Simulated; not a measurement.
# blue phosphorene on TaC(111): work function and capacitance

How does blue phosphorene on TaC(111) act as a gate dielectric or work-function layer?

Method: plane-wave DFT, PBE-D3(BJ), built-in PAW, in the first sound run; inputs show where later runs differ.

## (1) Starting point

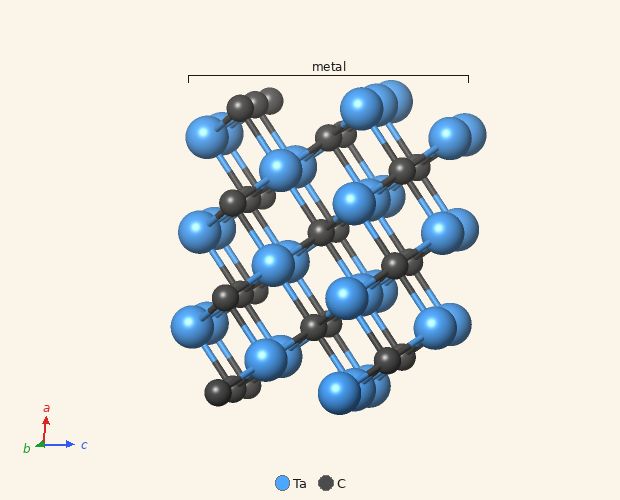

The cell as given, from the side, with the c axis across the page (tantalum blue, carbon dark grey). 3×2×1 cells are drawn. Some periodic images of atoms are drawn too.

The cell holds 7 atoms: 4 Ta and 3 C. Its edges and angles: a = 3.280 Å, b = 3.280 Å, c = 25.486 Å, α = 90.0°, β = 90.0°, γ = 120.0°. Vacuum lies along c.

## (2) The bare metal

The metal alone, strained to the film's lattice, gives the work function from which the change is counted. The dipole correction removes the false field that a one-sided slab makes across the periodic vacuum, so each face gets a flat vacuum level of its own.

File input.yaml:

```yaml
crystal:
  lattice:
    - [3.28, 0.0, 0.0]
    - [-1.64, 2.8405633244, 0.0]
    - [0.0, 0.0, 25.4860426893]
  atoms:
    - { symbol: Ta, position: [0.66666667, 0.33333333, 0.353134463] }
    - { symbol: C, position: [0.0, 0.0, 0.402089642] }
    - { symbol: Ta, position: [0.33333333, 0.66666667, 0.451044821] }
    - { symbol: C, position: [0.66666667, 0.33333333, 0.5] }
    - { symbol: Ta, position: [0.0, 0.0, 0.548955179] }
    - { symbol: C, position: [0.33333333, 0.66666667, 0.597910358] }
    - { symbol: Ta, position: [0.66666667, 0.33333333, 0.646865537] }
kpoints:
  mp_grid: { grid: [12, 12, 1] }
hamiltonian:
  xc: pbe
  dispersion: d3bj
scf:
  occupations: { method: fermi_dirac, width: 0.1 }
  convergence: { dr2_threshold: 1.0e-09 }
efield:
  axis: 3
  dipole_correction: true
  ramp_position: 0.97
  ramp_width: 0.06
relax:
  f_tol: 0.01
  max_steps: 90
  constraints: [{ sites: [0, 1, 2] }]
output:
  write_potential: true
  write_density: true
  volumetric_format: npy
```

The run is started by

```console
$ dft run input.yaml --threads 4 --pin off --max-ram 6144MiB --backend cpu --events-out ev --progress --plain --runs-dir out
```

Numbers of over 12 decimals in the logs are rounded to 6 here.

Output:

```text
Engine: dft, aarch64-unknown-linux-gnu
Pseudopotentials: kind: paw
Pseudopotential: Ta, paw, valence charge 13, recommended cutoff 420 eV (normal), Ta.paw
Pseudopotential: C, paw, valence charge 4, recommended cutoff 420 eV (normal), C.paw
Functional definition: PBE
  parameter kappa = 0.804
  parameter beta = 0.066725
  exchange = pbe_x(kappa = kappa, mu = beta*pi^2/3)
  correlation = pbe_c(beta = beta)
Crystal: 7 atoms, lattice volume = 237.455 Å³
Basis set: ecut = 420 eV, 4729 PW (Γ), exchange–correlation on 48×48×360 points (8 copies of the dense FFT grid, shifted against one another)
Bands: 39, of which v1, the nominal top of the filled ones, is band 32 counted from 1 (31 counted from 0)
Symmetry: 6 space group operations
k-points: 19 of 144 (time reversal used)
Non-local potential: Ta, projectors of the file, l = 0: 3, l = 1: 2, l = 2: 2, l = 3: 1
Non-local potential: C, projectors of the file, l = 0: 2, l = 1: 2, l = 2: 1
PAW form: soft (Blöchl's): semilocal exchange-correlation on the pseudo side does not see the compensation charge
PAW one-centre angular grid: Ta, 590 points (default); XC on 64 Gauss nodes
PAW one-centre angular grid: C, 110 points (default); XC on 64 Gauss nodes
Initial density: superposition of atomic densities (neutral atoms: chi_scale 0, normalization atom), corrected by the library's trained network
Initial wavefunctions: pseudopotential atomic-orbital guess
Functional: x = pbe(κ = 0.804, μ = 0.219515), c = pbe(β = 0.066725)
SCF iter   1: F=—  HF=-40484.902489 eV  |F-HF|=—  |Δ(HF+E_count)|=         —  Δρ=3.99e-3  dr2=1.62e-1  ethr=1.77e-3  p=0.000 e·Å  D=5.27e-14 V/Å  ΔV_dip=-0.00 eV  dr2_dipole=9.83e-7  V_vac-E_F(+/−)=5.28/5.28 eV  ⟨swp⟩=8.2  Hψ=3718  notcnv=0
efield: sawtooth ramp at fractional position 0.9700 (set: `efield.ramp_position`, or a place that a band, a saddle search or an elastic batch's reference lends), width 0.0600; the density the first Hamiltonian is built on has a dipole p = 0.000 e·Å; the dipole correction subtracts the counter field D = 5.27e-14 V/Å, which shifts the + side's vacuum level by -0.00 eV against the − side's; the planar-averaged density in the ramp window peaks in size at 1.4e-5 e/Å³
preconditioner: auto → LDOS  [metal: Δε(μ)=0.099 eV  Ē_g=6.767 eV  σ=0.100 eV  W_gap=0.24  n_scr=16 (ndim 8)  ℏωp=13.6 eV  f_vac=0.539  D(μ)=3.26/eV (n_scr^D=12)  β→1.0]
SCF iter   2: F=—  HF=-40484.882177 eV  |F-HF|=—  |Δ(HF+E_count)|=   2.03e-2  Δρ=2.86e-3  dr2=3.87e-2  ethr=2.53e-4  p=0.000 e·Å  D=6.15e-6 V/Å  ΔV_dip=-0.00 eV  dr2_dipole=1.03e-6  V_vac-E_F(+/−)=4.75/4.75 eV  ⟨swp⟩=2.7  Hψ=1344  notcnv=0
SCF iter   3: F=—  HF=-40484.877811 eV  |F-HF|=—  |Δ(HF+E_count)|=   4.37e-3  Δρ=1.17e-3  dr2=6.26e-3  ethr=6.04e-5  p=0.000 e·Å  D=4.87e-6 V/Å  ΔV_dip=-0.00 eV  dr2_dipole=1.70e-8  V_vac-E_F(+/−)=4.81/4.81 eV  ⟨swp⟩=2.4  Hψ=1278  notcnv=0
SCF iter   4: F=—  HF=-40484.876855 eV  |F-HF|=—  |Δ(HF+E_count)|=   9.56e-4  Δρ=3.44e-4  dr2=7.39e-4  ethr=9.79e-6  p=-0.000 e·Å  D=-5.39e-7 V/Å  ΔV_dip=0.00 eV  dr2_dipole=7.38e-12  V_vac-E_F(+/−)=4.77/4.77 eV  ⟨swp⟩=2.3  Hψ=1088  notcnv=0
SCF iter   5: F=—  HF=-40484.876763 eV  |F-HF|=—  |Δ(HF+E_count)|=   9.29e-5  Δρ=1.34e-4  dr2=7.28e-5  ethr=1.15e-6  p=-0.000 e·Å  D=-1.33e-6 V/Å  ΔV_dip=0.00 eV  dr2_dipole=2.44e-9  V_vac-E_F(+/−)=4.74/4.74 eV  ⟨swp⟩=2.8  Hψ=1230  notcnv=0
SCF iter   6: F=—  HF=-40484.876758 eV  |F-HF|=—  |Δ(HF+E_count)|=   4.10e-6  Δρ=4.86e-5  dr2=6.63e-6  ethr=1.14e-7  p=-0.000 e·Å  D=-8.00e-7 V/Å  ΔV_dip=0.00 eV  dr2_dipole=1.15e-9  V_vac-E_F(+/−)=4.73/4.73 eV  ⟨swp⟩=2.4  Hψ=1145  notcnv=0
SCF iter   7: F=—  HF=-40484.876766 eV  |F-HF|=—  |Δ(HF+E_count)|=   7.76e-6  Δρ=1.76e-5  dr2=1.06e-6  ethr=1.04e-8  p=-0.000 e·Å  D=-2.29e-7 V/Å  ΔV_dip=0.00 eV  dr2_dipole=8.24e-12  V_vac-E_F(+/−)=4.73/4.73 eV  ⟨swp⟩=2.6  Hψ=1249  notcnv=0
SCF iter   8: F=—  HF=-40484.876618 eV  |F-HF|=—  |Δ(HF+E_count)|=   1.49e-4  Δρ=5.06e-6  dr2=7.90e-8  ethr=1.65e-9  p=-0.000 e·Å  D=-3.96e-9 V/Å  ΔV_dip=0.00 eV  dr2_dipole=9.47e-12  V_vac-E_F(+/−)=4.72/4.72 eV  ⟨swp⟩=2.4  Hψ=1124  notcnv=0
SCF iter   9: F=—  HF=-40484.876618 eV  |F-HF|=—  |Δ(HF+E_count)|=   1.33e-7  Δρ=1.96e-6  dr2=2.39e-8  ethr=1.23e-10  p=0.000 e·Å  D=1.25e-9 V/Å  ΔV_dip=-0.00 eV  dr2_dipole=1.05e-12  V_vac-E_F(+/−)=4.72/4.72 eV  ⟨swp⟩=3.1  Hψ=1424  notcnv=0
SCF iter  10: F=-40484.876618 eV  HF=-40484.876618 eV  |F-HF|=3.61e-9  |Δ(HF+E_count)|=   2.41e-8  Δρ=5.68e-7  dr2=7.02e-10  ethr=1.56e-12  p=-0.000 e·Å  D=-9.65e-10 V/Å  ΔV_dip=0.00 eV  dr2_dipole=1.31e-14  V_vac-E_F(+/−)=4.72/4.72 eV  ⟨swp⟩=8.9  Hψ=5483  notcnv=0
SCF 1 converged in 10 iterations: F = -40484.876618 eV  dr2 = 7.02e-10
  greatest PAW one-centre occupation: 0.999 electrons in one spin orbital (limit 2), on the Ta atom at site 4 (counted from 0), in its partial waves of l = 0
relax step   1: F+E_penalty+E_count = -40484.87661787 eV  Δ(F+E_penalty+E_count) = +0.000e0 eV  max|allowed force component| = 1.841e0 eV/Å  Δτ_max = 0.0000 Å  (10 SCF iters, accepted)
Initial density: handed on by an earlier stage of this run
Initial wavefunctions: those handed on with the density
SCF iter   1: F=—  HF=-40485.007278 eV  |F-HF|=—  |Δ(HF+E_count)|=         —  Δρ=1.10e-2  dr2=2.06e0  ethr=3.10e-3  p=-0.000 e·Å  D=-3.09e-7 V/Å  ΔV_dip=0.00 eV  dr2_dipole=3.42e-1  V_vac-E_F(+/−)=4.85/4.85 eV  ⟨swp⟩=5.8  Hψ=2132  notcnv=0
efield: sawtooth ramp at fractional position 0.9700 (set: `efield.ramp_position`, or a place that a band, a saddle search or an elastic batch's reference lends), width 0.0600; the density the first Hamiltonian is built on has a dipole p = -0.000 e·Å; the dipole correction subtracts the counter field D = -3.09e-7 V/Å, which shifts the + side's vacuum level by +0.00 eV against the − side's; the planar-averaged density in the ramp window peaks in size at 3.0e-6 e/Å³
preconditioner: auto → LDOS  [metal: Δε(μ)=0.016 eV  Ē_g=6.856 eV  σ=0.100 eV  W_gap=0.04  n_scr=16 (ndim 8)  ℏωp=13.6 eV  f_vac=0.549  D(μ)=4.16/eV (n_scr^D=14)  β→1.0]
SCF iter   2: F=—  HF=-40484.911909 eV  |F-HF|=—  |Δ(HF+E_count)|=   9.54e-2  Δρ=6.76e-3  dr2=3.12e-1  ethr=3.10e-3  p=0.013 e·Å  D=9.71e-3 V/Å  ΔV_dip=-0.25 eV  dr2_dipole=1.17e-2  V_vac-E_F(+/−)=4.49/4.74 eV  ⟨swp⟩=2.9  Hψ=1306  notcnv=0
SCF iter   3: F=—  HF=-40484.865681 eV  |F-HF|=—  |Δ(HF+E_count)|=   4.62e-2  Δρ=2.32e-3  dr2=4.18e-2  ethr=4.88e-4  p=0.003 e·Å  D=2.56e-3 V/Å  ΔV_dip=-0.07 eV  dr2_dipole=2.72e-3  V_vac-E_F(+/−)=4.69/4.76 eV  ⟨swp⟩=2.9  Hψ=1317  notcnv=0
[...]
SCF iter   9: F=—  HF=-40485.031735 eV  |F-HF|=—  |Δ(HF+E_count)|=   1.41e-8  Δρ=7.27e-7  dr2=3.92e-9  ethr=4.02e-11  p=0.002 e·Å  D=1.74e-3 V/Å  ΔV_dip=-0.04 eV  dr2_dipole=8.89e-11  V_vac-E_F(+/−)=4.70/4.74 eV  ⟨swp⟩=2.6  Hψ=1274  notcnv=0
SCF iter  10: F=-40485.031735 eV  HF=-40485.031735 eV  |F-HF|=2.26e-10  |Δ(HF+E_count)|=   2.26e-9  Δρ=3.33e-7  dr2=7.08e-10  ethr=1.56e-12  p=0.002 e·Å  D=1.74e-3 V/Å  ΔV_dip=-0.04 eV  dr2_dipole=5.92e-11  V_vac-E_F(+/−)=4.70/4.74 eV  ⟨swp⟩=10.4  Hψ=5192  notcnv=0
SCF 3 converged in 10 iterations: F = -40485.031735 eV  dr2 = 7.08e-10
relax step   3: F+E_penalty+E_count = -40485.03173461 eV  Δ(F+E_penalty+E_count) = -1.551e-1 eV  max|allowed force component| = 3.808e-1 eV/Å  Δτ_max = 0.0826 Å  (10 SCF iters, accepted)
[...]
relax step   4: F+E_penalty+E_count = -40485.03797852 eV  Δ(F+E_penalty+E_count) = -6.244e-3 eV  max|allowed force component| = 1.717e-2 eV/Å  Δτ_max = 0.0270 Å  (9 SCF iters, accepted)
[...]
relax step   5: F+E_penalty+E_count = -40485.03780333 eV  Δ(F+E_penalty+E_count) = +1.752e-4 eV  max|allowed force component| = 2.831e-2 eV/Å  Δτ_max = 0.0118 Å  (8 SCF iters, rejected (line search))
SCF iter   1: F=—  HF=-40485.038324 eV  |F-HF|=—  |Δ(HF+E_count)|=         —  Δρ=5.20e-4  dr2=4.27e-3  ethr=6.99e-5  p=0.003 e·Å  D=2.59e-3 V/Å  ΔV_dip=-0.07 eV  dr2_dipole=1.24e-3  V_vac-E_F(+/−)=4.68/4.75 eV  ⟨swp⟩=1.9  Hψ=1123  notcnv=0
efield: sawtooth ramp at fractional position 0.9700 (set: `efield.ramp_position`, or a place that a band, a saddle search or an elastic batch's reference lends), width 0.0600; the density the first Hamiltonian is built on has a dipole p = 0.003 e·Å; the dipole correction subtracts the counter field D = 2.59e-3 V/Å, which shifts the + side's vacuum level by -0.07 eV against the − side's; the planar-averaged density in the ramp window peaks in size at 4.4e-6 e/Å³
preconditioner: auto → LDOS  [metal: Δε(μ)=0.053 eV  Ē_g=6.773 eV  σ=0.100 eV  W_gap=0.13  n_scr=16 (ndim 8)  ℏωp=13.6 eV  f_vac=0.545  D(μ)=3.69/eV (n_scr^D=12)  β→1.0]
SCF iter   2: F=—  HF=-40485.038193 eV  |F-HF|=—  |Δ(HF+E_count)|=   1.31e-4  Δρ=2.53e-4  dr2=4.82e-4  ethr=6.67e-6  p=0.003 e·Å  D=2.29e-3 V/Å  ΔV_dip=-0.06 eV  dr2_dipole=2.33e-5  V_vac-E_F(+/−)=4.69/4.75 eV  ⟨swp⟩=2.0  Hψ=1057  notcnv=0
SCF iter   3: F=—  HF=-40485.038142 eV  |F-HF|=—  |Δ(HF+E_count)|=   5.16e-5  Δρ=1.14e-4  dr2=5.98e-5  ethr=7.53e-7  p=0.003 e·Å  D=2.45e-3 V/Å  ΔV_dip=-0.06 eV  dr2_dipole=2.50e-6  V_vac-E_F(+/−)=4.68/4.75 eV  ⟨swp⟩=3.2  Hψ=1430  notcnv=0
SCF iter   4: F=—  HF=-40485.038146 eV  |F-HF|=—  |Δ(HF+E_count)|=   4.72e-6  Δρ=1.84e-5  dr2=3.07e-6  ethr=9.34e-8  p=0.003 e·Å  D=2.44e-3 V/Å  ΔV_dip=-0.06 eV  dr2_dipole=5.87e-7  V_vac-E_F(+/−)=4.68/4.75 eV  ⟨swp⟩=2.1  Hψ=1050  notcnv=0
SCF iter   5: F=—  HF=-40485.038008 eV  |F-HF|=—  |Δ(HF+E_count)|=   1.39e-4  Δρ=6.34e-6  dr2=1.53e-7  ethr=4.79e-9  p=0.003 e·Å  D=2.46e-3 V/Å  ΔV_dip=-0.06 eV  dr2_dipole=1.21e-8  V_vac-E_F(+/−)=4.68/4.75 eV  ⟨swp⟩=2.0  Hψ=1145  notcnv=0
SCF iter   6: F=—  HF=-40485.038008 eV  |F-HF|=—  |Δ(HF+E_count)|=   7.71e-8  Δρ=2.33e-6  dr2=2.20e-8  ethr=2.38e-10  p=0.003 e·Å  D=2.48e-3 V/Å  ΔV_dip=-0.06 eV  dr2_dipole=5.97e-10  V_vac-E_F(+/−)=4.68/4.75 eV  ⟨swp⟩=3.1  Hψ=1425  notcnv=0
SCF iter   7: F=—  HF=-40485.038008 eV  |F-HF|=—  |Δ(HF+E_count)|=   2.82e-8  Δρ=6.57e-7  dr2=2.10e-9  ethr=3.43e-11  p=0.003 e·Å  D=2.49e-3 V/Å  ΔV_dip=-0.06 eV  dr2_dipole=7.88e-12  V_vac-E_F(+/−)=4.68/4.75 eV  ⟨swp⟩=2.5  Hψ=1167  notcnv=0
SCF iter   8: F=-40485.038008 eV  HF=-40485.038008 eV  |F-HF|=5.31e-10  |Δ(HF+E_count)|=   4.82e-9  Δρ=2.30e-7  dr2=2.17e-10  ethr=1.56e-12  p=0.003 e·Å  D=2.49e-3 V/Å  ΔV_dip=-0.06 eV  dr2_dipole=3.13e-11  V_vac-E_F(+/−)=4.68/4.75 eV  ⟨swp⟩=10.0  Hψ=5053  notcnv=0
SCF 6 converged in 8 iterations: F = -40485.038008 eV  dr2 = 2.17e-10
relax step   6: F+E_penalty+E_count = -40485.03800771 eV  Δ(F+E_penalty+E_count) = -2.918e-5 eV  max|allowed force component| = 4.128e-4 eV/Å  Δτ_max = 0.0029 Å  (8 SCF iters, accepted)
NSCF: frozen V_eff on 19 k-points
the band table was solved once a step of the walk had ended and its energy, with any forces and stress, was formed, with the checks that follow a solve (3389 applications of the Hamiltonian). They found nothing against the state; the energy, forces and stress were not computed again (output.eigenvalues in the input reference)
WARN: The output density's exchange-correlation potential varies sharply where the density is thin. Do not read a vacuum level from v_tot or v_xc, or from such a field of the output density. On a cell that repeats whose density bears no net charge and no dipole along the vacuum's axis use v_es (v_loc + v_h of the components); under efield.dipole_correction with no amplitude use v_es + v_field, which holds any externa [...]
SCF converged after 8 iterations
Free energy (F): -40485.038008 eV
Harris-Foulkes:  -40485.038008 eV  (|F-HF|=5.31e-10)
Internal energy: -40484.915300 eV  (E = F + TS)
E sigma→0 (E₀):  -40484.976654 eV
Entropy (-TS):   -0.122708 eV (-17.530 meV/atom)
Fermi energy:    4.089256 eV
Dipole field:    D = 0.002500 V/Å  (p = 0.003280 e·Å, saw-weighted, corrected)
Work function:   Φ+ = 4.6815 eV   Φ− = 4.7452 eV
Levels:          The Fermi level and band energies are counted from a zero that moves with the ramp; work functions are not
--- Per-component energies (eV) ---
  E_band       = -1287.786743
  E_kinetic    = 1714.724160
  E_local      = -70563.918674  (includes V_loc(G=0)·N_el)
  E_nonlocal   = 133.898999
  E_hartree    = 34443.010541
  E_xc         = -1013.718275
  E_vxc        = -989.215780  (∫ρ·V_xc dr)
  E_paw        = -33881.607202  (= ΣΔE_a)
  E_vpaw       = -469.295011  (= ΣTr[D̂ρ^β])
  E_aug_tail   = 0.000706  (compensation charges beyond the density's cutoff)
  E_efield     = 0.000004  (sawtooth field / dipole correction)
  E_vefield    = 0.000456  (∫n·V_field dr)
  E_ewald      = 28685.116573
  E_disp       = -2.422133  (pairwise vdW)
  E_smearing   = -0.122708  (= −TS)
  E_closure    = 0.000000  (closes the sum)
  Σ components = -40485.038008   (vs F -40485.038008, Δ=0.00e0)
--- Forces (eV/Å), atoms counted from 1 ---
  atom   1  Ta     0.00000000    -0.00000000     1.74037305
  atom   2  C      0.00000000     0.00000000    -1.17832894
  atom   3  Ta     0.00000000     0.00000000    -0.56105182
  atom   4  C     -0.00000000    -0.00000000    -0.00041280
  atom   5  Ta     0.00000000    -0.00000000    -0.00039830
  atom   6  C     -0.00000000    -0.00000000    -0.00005177
  atom   7  Ta     0.00000000     0.00000000    -0.00012715
  max |Σ_I F_I| component: 2.27e-6 eV/Å
--- Band table (eV; the first three rows and the last of 19) ---
  k-point 0: bands = [... 28 lower, 3.1028, 3.1028, 3.1698, 3.4851, 3.8168, 4.2820, 4.2820, 5.1870, ... 3 higher]
  k-point 1: bands = [... 28 lower, 2.8535, 3.1563, 3.3216, 3.4913, 3.9962, 4.2550, 4.3394, 4.7636, ... 3 higher]
  k-point 2: bands = [... 28 lower, 2.2622, 3.1028, 3.2725, 3.8485, 4.0104, 4.4326, 4.6190, 4.7978, ... 3 higher]
  k-point 18: bands = [... 28 lower, 3.1895, 3.3899, 3.8225, 3.8255, 4.8163, 5.4616, 5.5623, 5.7528, ... 3 higher]
--- Relaxed structure (6 steps of the walk, 4 accepted, 0 SCFs on fresh bases) ---
  F+E_penalty+E_count = -40485.03800771 eV   max|allowed force component| = 4.128e-4 eV/Å
  atoms:
    - { symbol: Ta, position: [0.666667, 0.333333, 0.353134463] }
    - { symbol: C, position: [5.2112509285377527e-17, 5.286776313154904e-17, 0.402090] }
    - { symbol: Ta, position: [0.333333, 0.666667, 0.451044821] }
    - { symbol: C, position: [0.666667, 0.333333, 0.500671] }
    - { symbol: Ta, position: [5.2112509285377527e-17, 5.286776313154904e-17, 0.550654] }
    - { symbol: C, position: [0.333333, 0.666667, 0.601010] }
    - { symbol: Ta, position: [0.666667, 0.333333, 0.643466] }
```

It took 47 s on 4 threads of Arm Neoverse N1, shared host; peak memory 0.58 GiB; 3 min of CPU time.

Relaxation path:

| step | energy less that of the first step (eV) | largest force component (eV/Å) |
| --- | --- | --- |
| 1 | 0.0000 | 1.8406 |
| 2 | 0.0164 | 2.0787 |
| 3 | -0.1551 | 0.3808 |
| 4 | -0.1614 | 0.0172 |
| 5 | -0.1612 | 0.0283 |
| 6 | -0.1614 | 0.0004 |

Relaxation steps 2, 5 were tried and not accepted.

The run keeps the 6 symmetry operations that it works with, so distortions that break them were not tested.

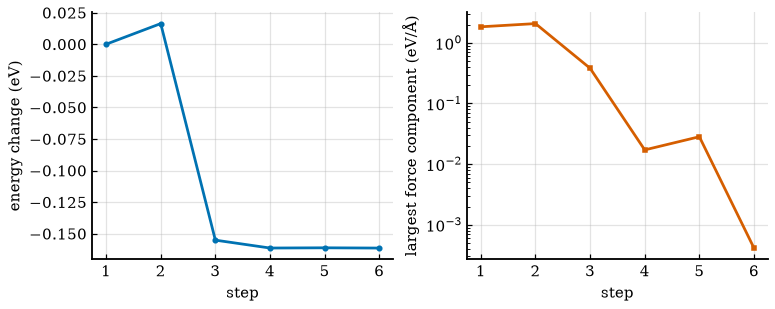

Energy and largest force along the relaxation.

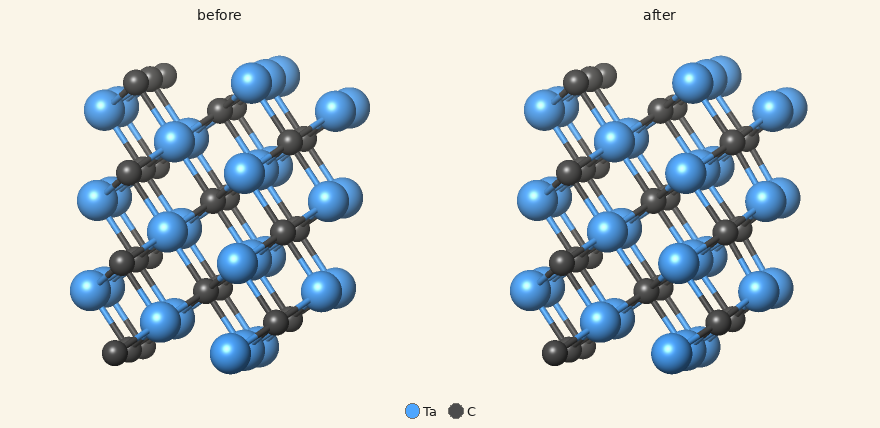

The structure before and after the relaxation, drawn at the same scale.

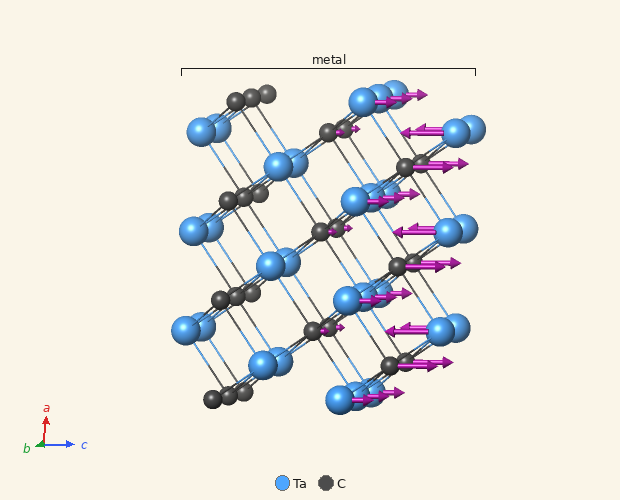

Displacements in the relaxation, exaggerated; the longest in the cell stands for 0.09 Å. 3×2×1 cells are drawn. Some periodic images of atoms are drawn too.

The atoms that moved most (Å):

| atom | dx | dy | dz | length |
| --- | --- | --- | --- | --- |
| Ta7 | 0.000 | 0.000 | -0.087 | 0.087 |
| C6 | 0.000 | 0.000 | 0.079 | 0.079 |
| Ta5 | 0.000 | 0.000 | 0.043 | 0.043 |
| C4 | 0.000 | 0.000 | 0.017 | 0.017 |

The relaxed structure:

```cif
data_structure
_symmetry_space_group_name_H-M 'P 1'
_symmetry_Int_Tables_number 1
_cell_length_a 3.2800
_cell_length_b 3.2800
_cell_length_c 25.4860
_cell_angle_alpha 90.000
_cell_angle_beta 90.000
_cell_angle_gamma 120.000
_cell_volume 237.45
loop_
_atom_site_label
_atom_site_type_symbol
_atom_site_fract_x
_atom_site_fract_y
_atom_site_fract_z
_atom_site_occupancy
Ta1 Ta 0.66667 0.33333 0.35313 1
C2 C 0.00000 0.00000 0.40209 1
Ta3 Ta 0.33333 0.66667 0.45104 1
C4 C 0.66667 0.33333 0.50067 1
Ta5 Ta 0.00000 0.00000 0.55065 1
C6 C 0.33333 0.66667 0.60101 1
Ta7 Ta 0.66667 0.33333 0.64347 1
```

This step gave:

* energy at zero smearing: -40484.9767 eV
* work function, upper face: 4.681 eV
* work function, lower face: 4.745 eV
* dipole along the normal: 0.003280 e·Å
* step between the vacuum levels: -0.06371 eV

Running mean over 2.495 and then 4.44 Å of the planar mean; the ramp of the sawtooth is left out. Electron's electrostatic potential energy less the Fermi level against z:

| z (Å) | electron's electrostatic potential energy less the Fermi level (eV) |
| --- | --- |
| 3 | 4.74 |
| 4 | 4.72 |
| 5 | 4.46 |
| 6 | 3.00 |
| 7 | 0.136 |
| 8 | -3.40 |
| 9 | -6.94 |
| 10 | -9.82 |
| 11 | -11.1 |
| 12 | -11.4 |
| 13 | -11.5 |
| 14 | -11.6 |
| 15 | -10.9 |
| 16 | -8.68 |
| 17 | -5.24 |
| 18 | -1.47 |
| 19 | 1.89 |
| 20 | 4.02 |
| 21 | 4.60 |
| 22 | 4.67 |

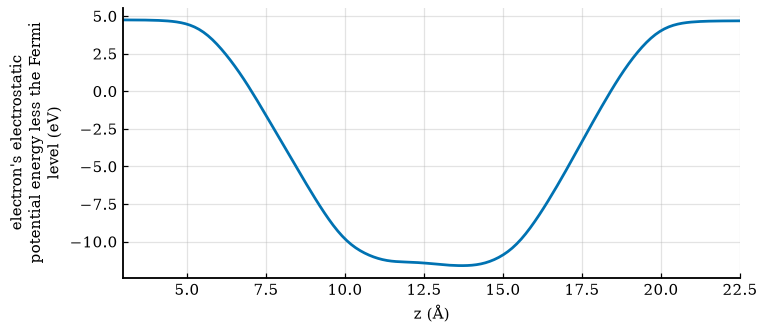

Electron's electrostatic potential energy less the Fermi level, plotted against z.

The relaxation took 6 steps and lowered the energy by 0.16 eV; the largest force on the free atoms ends at 4.1e-4 eV/Å.

The work function of the upper face is 4.68 eV.

(Part 1 of 5 ends here.)

[Logs are printed without paths, hosts, clocks, repeated set-up lines and the standing remarks that a program may print on its own settings, such as how far it seeks lower states.]

[Hosts, paths, dates, database ids (printed as entryN), source tags and the programs' standing remarks are cut or masked in the printed files.]

[Maps of the electrostatic potential energy from the program leave out the sawtooth potential of an applied field or a dipole correction, so their vacuum need not be flat; planar profiles and work functions include it.]
